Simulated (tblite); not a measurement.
Geometry relaxation of C$_{2}$H$_{7}$FO$_{3}$Si$_{2}$ (part 1 of 2)

- system: C$_{2}$H$_{7}$FO$_{3}$Si$_{2}$
- method: GFN2-xTB geometry optimisation, gas phase (tblite 0.8.0)

It belongs to a series of runs on one base structure; here: H on C replaced by CH2OH.

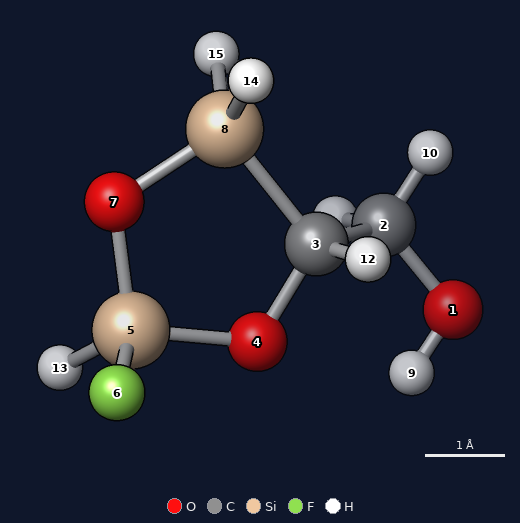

The structure as given in the input (ball-and-stick view, seen at a tilt; atoms are numbered from 1 in the order of the input).

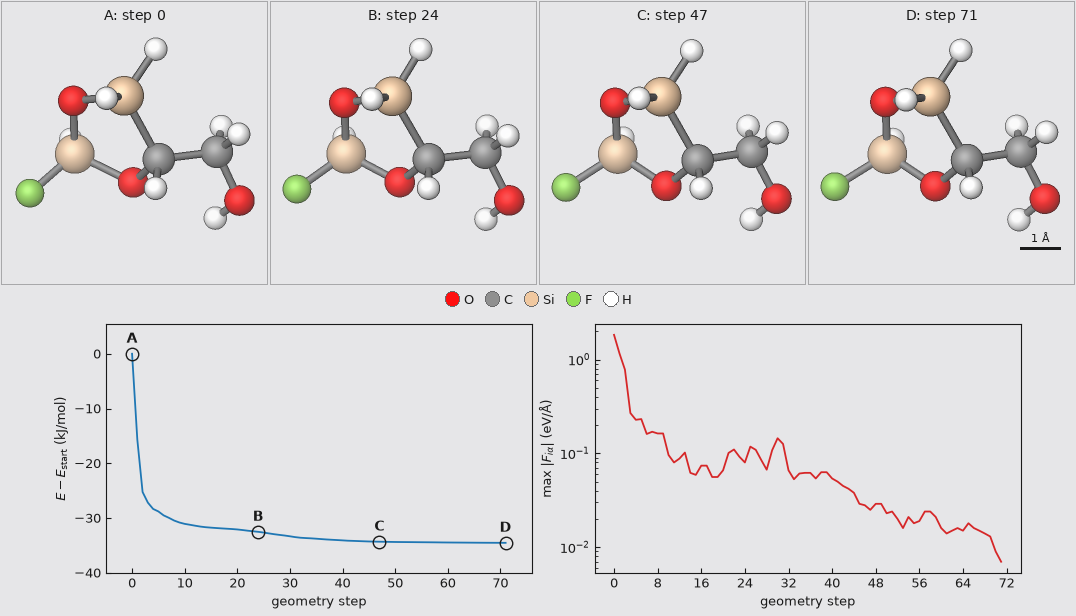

Frames of the relaxation (ball-and-stick view, seen at a tilt) above the curves, on which the letters mark them (steps are counted from 0).

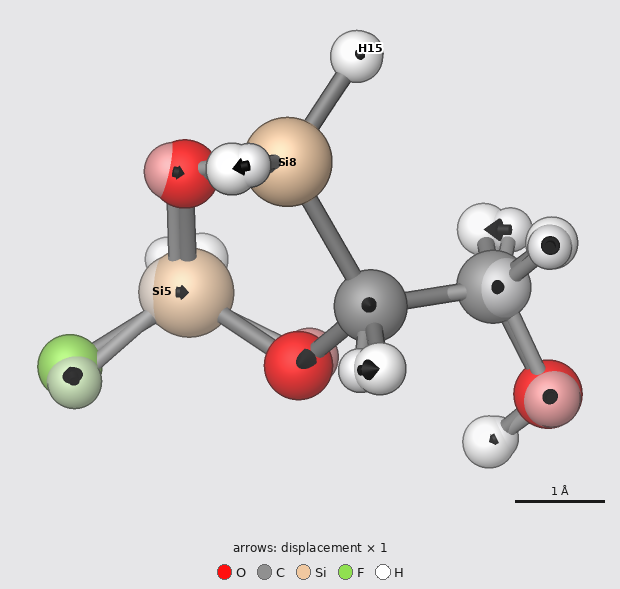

Start (faint) and end (solid) with the displacements as black arrows, at true length (ball-and-stick view, seen at a tilt). The two geometries are laid on each other by the best rigid fit. After 71 geometry steps the energy has fallen by 34.5 kJ/mol. The largest force component goes from 1.8 to 0.007 eV/Å. The largest move after the best rigid fit is that of H13, 0.40 Å. By element the largest moves are H 0.40 Å, O 0.39 Å, F 0.27 Å, C 0.16 Å, Si 0.15 Å. Among the contacts that change: O4–Si5 1.695 → 1.613 Å, O7–Si8 1.695 → 1.630 Å, Si5–O7 1.683 → 1.634 Å, C3–O4 1.476 → 1.435 Å. Among the angles that change: C3–O4–Si5 111.8° → 117.8°, O4–C3–Si8 111.6° → 106.3°, Si8–C3–H12 108.5° → 113.8°. (Atoms are counted from 1 in the order of the input.)

These pictures come from the run below.

Input
```
{"job": {"kind": "relax", "xc": "GFN2-xTB", "basis": "xTB"}, "charge": 0, "multiplicity": 1}
O     -2.306700     0.217900    -1.473800
C     -1.539600    -0.626400    -0.645000
C     -0.553800     0.215800     0.189200
O      0.318200     0.932800    -0.761800
Si     1.943400     0.891200    -0.281000
F      2.324500     2.330500     0.288900
O      1.990500    -0.224200     0.978800
Si     0.476900    -0.809300     1.467200
H     -1.680700     0.836900    -1.889600
H     -2.224800    -1.198900     0.006600
H     -1.006400    -1.333700    -1.290100
H     -1.115700     0.993200     0.734400
H      2.810800     0.479700    -1.399400
H      0.179100    -0.436600     2.863700
H      0.379900    -2.261100     1.189900
```

The first line tells a small driver script what to run in tblite; the rest is the geometry in Å.

Launched with:
```bash
OMP_NUM_THREADS=1 python <driver script> task.json out
```

The program's output
```
step      E/eV     max force
  0    -773.85116    2.466
  1    -774.01387    1.478
  2    -774.11289    0.814
  3    -774.13292    0.349
  4    -774.14489    0.244
  5    -774.14965    0.254
  6    -774.15710    0.223
  7    -774.16173    0.210
  8    -774.16690    0.164
  9    -774.17058    0.168
 10    -774.17316    0.109
 11    -774.17487    0.106
 12    -774.17666    0.118
 13    -774.17831    0.103
 14    -774.17950    0.087
 15    -774.18032    0.083
 16    -774.18104    0.084
 17    -774.18172    0.082
 18    -774.18233    0.070
 19    -774.18294    0.073
 20    -774.18374    0.077
 21    -774.18485    0.106
 22    -774.18611    0.114
 23    -774.18721    0.097
 24    -774.18825    0.082
 25    -774.18958    0.121
 26    -774.19119    0.130
 27    -774.19273    0.127
 28    -774.19401    0.089
 29    -774.19523    0.120
 30    -774.19667    0.150
 31    -774.19824    0.126
 32    -774.19940    0.073
 33    -774.20003    0.069
 34    -774.20055    0.062
 35    -774.20122    0.070
 36    -774.20200    0.079
 37    -774.20271    0.060
 38    -774.20328    0.077
 39    -774.20382    0.081
 40    -774.20440    0.061
 41    -774.20503    0.055
 42    -774.20536    0.052
 43    -774.20574    0.046
 44    -774.20613    0.045
 45    -774.20649    0.038
 46    -774.20674    0.030
 47    -774.20691    0.028
 48    -774.20708    0.034
 49    -774.20728    0.034
 50    -774.20745    0.028
 51    -774.20756    0.030
 52    -774.20764    0.026
 53    -774.20772    0.020
 54    -774.20782    0.021
 55    -774.20792    0.021
 56    -774.20800    0.021
 57    -774.20809    0.027
 58    -774.20820    0.028
 59    -774.20833    0.023
 60    -774.20842    0.020
 61    -774.20850    0.018
 62    -774.20856    0.017
 63    -774.20863    0.019
 64    -774.20870    0.021
 65    -774.20878    0.021
 66    -774.20885    0.018
 67    -774.20891    0.016
 68    -774.20896    0.015
 69    -774.20900    0.014
 70    -774.20903    0.010
 71    -774.20906    0.008
```

Trajectory as extended XYZ (Å, eV, eV/Å), 15 of the 72 frames kept, from step=0 to step=71
```
15
Properties=species:S:1:pos:R:3:forces:R:3 step=0 energy=-773.85116
O    -2.3067    0.2179   -1.4738    0.0190   0.0570   0.0120
C    -1.5396   -0.6264   -0.6450   -0.0400   0.4750   0.0150
C    -0.5538    0.2158    0.1892   -0.0100  -0.0350  -0.4500
O     0.3182    0.9328   -0.7618    1.4040  -0.8660   1.8330
Si    1.9434    0.8912   -0.2810   -1.1630  -0.9730  -0.4630
F     2.3245    2.3305    0.2889    0.0740  -0.0460   0.0450
O     1.9905   -0.2242    0.9788   -1.3970   0.5160  -0.6440
Si    0.4769   -0.8093    1.4672    0.9600   0.2660  -0.4530
H    -1.6807    0.8369   -1.8896   -0.2130  -0.2120   0.1590
H    -2.2248   -1.1989    0.0066    0.2040   0.3870  -0.2190
H    -1.0064   -1.3337   -1.2901    0.2600  -0.0970   0.1570
H    -1.1157    0.9932    0.7344   -0.0040  -0.1200  -0.3250
H     2.8108    0.4797   -1.3994   -0.4480   0.2210   0.6670
H     0.1791   -0.4366    2.8637    0.1830  -0.0100  -0.3860
H     0.3799   -2.2611    1.1899    0.1730   0.4390   0.0520
15
Properties=species:S:1:pos:R:3:forces:R:3 step=5 energy=-774.14965
O    -2.3147    0.2204   -1.4736    0.0430  -0.0150   0.0000
C    -1.5325   -0.6090   -0.6553   -0.0150  -0.0040   0.0040
C    -0.5589    0.1968    0.1960   -0.0950   0.0400  -0.0510
O     0.3495    0.8852   -0.6775    0.0450   0.0100  -0.0100
Si    1.9164    0.8688   -0.2887   -0.2320  -0.1010   0.0230
F     2.3283    2.3004    0.2829    0.1020   0.0670   0.0540
O     1.9325   -0.2018    0.9512   -0.0110  -0.1050   0.1280
Si    0.4961   -0.8022    1.4513    0.0510   0.0120  -0.0560
H    -1.6958    0.8339   -1.8886   -0.0750   0.0650  -0.0660
H    -2.2121   -1.1632   -0.0056   -0.0710   0.0370   0.0200
H    -0.9841   -1.3339   -1.2732    0.1150   0.0120   0.0170
H    -1.1209    0.9862    0.7063   -0.1330  -0.0010  -0.0040
H     2.7849    0.4872   -1.3599    0.0220  -0.0650  -0.0170
H     0.2030   -0.4322    2.8246    0.1020   0.1140   0.0350
H     0.4038   -2.2284    1.1884    0.1520  -0.0680  -0.0760
15
Properties=species:S:1:pos:R:3:forces:R:3 step=10 energy=-774.17316
O    -2.3141    0.2157   -1.4861   -0.0430  -0.0470  -0.0760
C    -1.5342   -0.6085   -0.6603   -0.0060   0.0430  -0.0120
C    -0.5794    0.2027    0.2005    0.0150  -0.0230   0.0830
O     0.3387    0.8847   -0.6680   -0.0260   0.0810   0.0590
Si    1.8999    0.8546   -0.2737    0.0740   0.0370  -0.0110
F     2.3527    2.2813    0.2891    0.0140  -0.0240   0.0250
O     1.9304   -0.2124    0.9667   -0.0170   0.0180  -0.0320
Si    0.4909   -0.8085    1.4484   -0.0400   0.0090   0.0430
H    -1.7219    0.8515   -1.9083    0.0160  -0.0440   0.0240
H    -2.2296   -1.1469   -0.0100    0.0320  -0.0470  -0.0930
H    -0.9513   -1.3267   -1.2592   -0.0960   0.0160   0.0110
H    -1.1663    0.9848    0.6982    0.0240   0.0000   0.0160
H     2.7721    0.4674   -1.3418   -0.0110  -0.0700  -0.0240
H     0.2447   -0.3940    2.8209    0.0230   0.0010  -0.0060
H     0.4629   -2.2377    1.1617    0.0410   0.0500  -0.0070
15
Properties=species:S:1:pos:R:3:forces:R:3 step=15 energy=-774.18032
O    -2.3196    0.2038   -1.5065    0.0210   0.0240   0.0260
C    -1.5380   -0.6025   -0.6648    0.0070  -0.0480  -0.0170
C    -0.5881    0.2069    0.2089   -0.0140   0.0170  -0.0240
O     0.3331    0.9070   -0.6449   -0.0160   0.0310   0.0140
Si    1.9016    0.8544   -0.2728   -0.0090   0.0040  -0.0010
F     2.3690    2.2726    0.2995    0.0260  -0.0290  -0.0170
O     1.9253   -0.2130    0.9654    0.0220   0.0190  -0.0210
Si    0.4872   -0.8057    1.4536    0.0150   0.0280  -0.0130
H    -1.7268    0.8483   -1.9120    0.0120   0.0100  -0.0270
H    -2.2331   -1.1563   -0.0309   -0.0250  -0.0090   0.0310
H    -0.9584   -1.3229   -1.2575    0.0590  -0.0230  -0.0530
H    -1.1776    0.9858    0.7065   -0.0110  -0.0030   0.0490
H     2.7636    0.4397   -1.3430   -0.0540  -0.0160   0.0210
H     0.2639   -0.3796    2.8253   -0.0120  -0.0200   0.0130
H     0.4935   -2.2304    1.1512   -0.0200   0.0150   0.0200
15
Properties=species:S:1:pos:R:3:forces:R:3 step=20 energy=-774.18374
O    -2.3153    0.2036   -1.5096    0.0210  -0.0080   0.0030
C    -1.5343   -0.6080   -0.6709    0.0270   0.0530   0.0180
C    -0.5938    0.2103    0.2125   -0.0030  -0.0160   0.0090
O     0.3226    0.9311   -0.6296   -0.0110  -0.0080   0.0140
Si    1.8949    0.8575   -0.2745   -0.0630   0.0010  -0.0090
F     2.3892    2.2629    0.2987    0.0380   0.0530  -0.0120
O     1.9275   -0.2090    0.9606   -0.0220  -0.0180   0.0370
Si    0.4899   -0.7960    1.4544    0.0080  -0.0270   0.0080
H    -1.7237    0.8464   -1.9208    0.0090  -0.0130   0.0030
H    -2.2348   -1.1629   -0.0389    0.0650   0.0130  -0.0400
H    -0.9476   -1.3235   -1.2695   -0.0060   0.0530   0.0480
H    -1.1880    0.9789    0.7238   -0.0330  -0.0490  -0.0290
H     2.7411    0.4177   -1.3425    0.0010  -0.0170  -0.0660
H     0.2686   -0.3813    2.8299   -0.0060   0.0010   0.0060
H     0.4993   -2.2196    1.1545   -0.0250  -0.0190   0.0100
15
Properties=species:S:1:pos:R:3:forces:R:3 step=25 energy=-774.18958
O    -2.2999    0.2058   -1.5145   -0.0130   0.0110  -0.0290
C    -1.5154   -0.6014   -0.6776   -0.0170  -0.0480  -0.0200
C    -0.6022    0.2126    0.2285    0.0040   0.0210   0.0490
O     0.2983    0.9724   -0.5935    0.0280   0.0240   0.0450
Si    1.8757    0.8660   -0.2796    0.1180  -0.0200   0.0150
F     2.4400    2.2539    0.2786   -0.0420  -0.0420  -0.0750
O     1.9226   -0.1994    0.9599   -0.0140   0.0220  -0.0170
Si    0.4934   -0.7922    1.4624   -0.0530  -0.0160   0.0180
H    -1.7109    0.8414   -1.9389    0.0240   0.0210   0.0070
H    -2.2123   -1.1724   -0.0630   -0.0340  -0.0560   0.0350
H    -0.9156   -1.3022   -1.2737    0.0650  -0.0150  -0.0390
H    -1.2300    0.9457    0.7456   -0.0070   0.0740   0.0260
H     2.6842    0.3769   -1.3625   -0.0470   0.0510  -0.0040
H     0.2734   -0.3837    2.8407    0.0020   0.0060  -0.0070
H     0.4944   -2.2156    1.1656   -0.0140  -0.0320  -0.0060
```

Run time: the GFN2-xTB geometry optimisation behind this (15 atoms in its input) took 0.52 s (wall time) on one thread of Arm Neoverse V1, with a peak memory of 0.17 GiB. The host was shared with other jobs.
